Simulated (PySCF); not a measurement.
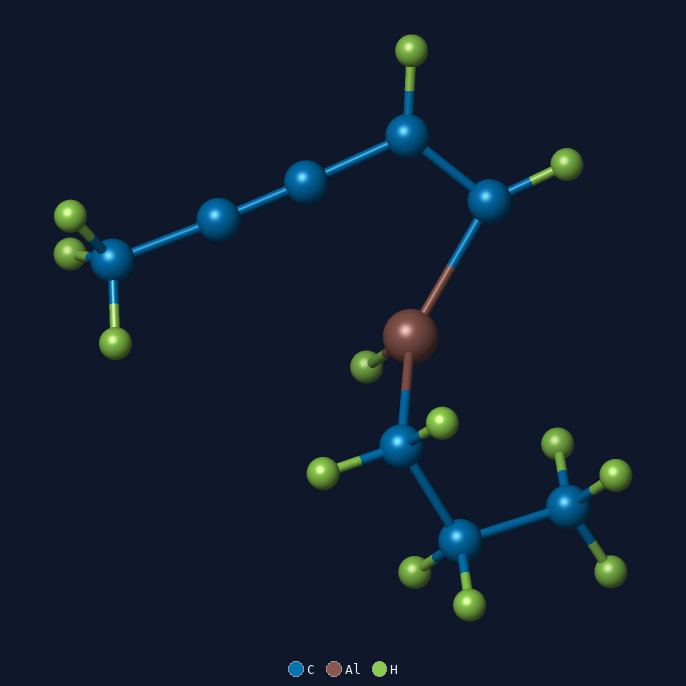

The geometry was computed by an optimisation with GFN2-xTB. No frequency run is at hand to confirm it as a minimum. Method: PBE0/pcSseg-1, gas phase (PySCF 2.14.0).

What is the HOMO energy (Kohn–Sham orbital)?

Answer. −6.91 eV.

Estimate the dipole moment.

Answer. 1.88 D.

Estimate the LUMO energy (Kohn–Sham orbital).

Answer. −0.87 eV.

The geometry is semi-empirical. Around Al such bond lengths and angles can be off by a tenth of an ångström or more and by several degrees, and values that hang on the shape move with them.

Time and hardware: the PBE0/pcSseg-1 NMR shielding run behind this (22 atoms in its input) needed 54 s of wall time on one thread of Arm Neoverse V1, with a peak memory of 1.1 GiB. The host was shared with other jobs, which can slow a run.
